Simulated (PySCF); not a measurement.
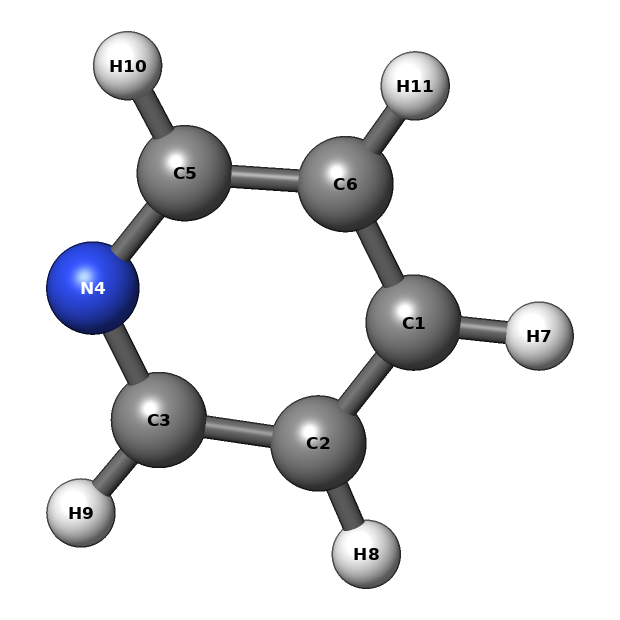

The computed structure is the end point of a PBE0-D3(BJ)/def2-SVP optimisation. No frequency run is at hand to confirm it as a minimum. Properties computed with B3LYP/pcJ-1 indirect spin-spin coupling, non-relativistic, gas phase (PySCF 2.14.0). Isotopes: 13C, 1H, 15N.

Give the spin–spin coupling constants of these pairs, with the number of bonds between them: C2/N4, N4/H10, N4/H9, N4/C6, C1/N4, N4/H11, N4/H8.

| pair | bonds apart | J (Hz) |
| --- | --- | --- |
| C2, N4 | 2 | 2.4 |
| N4, H10 | 2 | −12.8 |
| N4, H9 | 2 | −12.8 |
| N4, C6 | 2 | 2.4 |
| C1, N4 | 3 | −4.1 |
| N4, H11 | 3 | −1.2 |
| N4, H8 | 3 | −1.2 |

Time and hardware: the B3LYP/pcJ-1 indirect spin-spin coupling run behind this (11 atoms in its input) needed 15 s of wall time on one thread (processor not recorded).
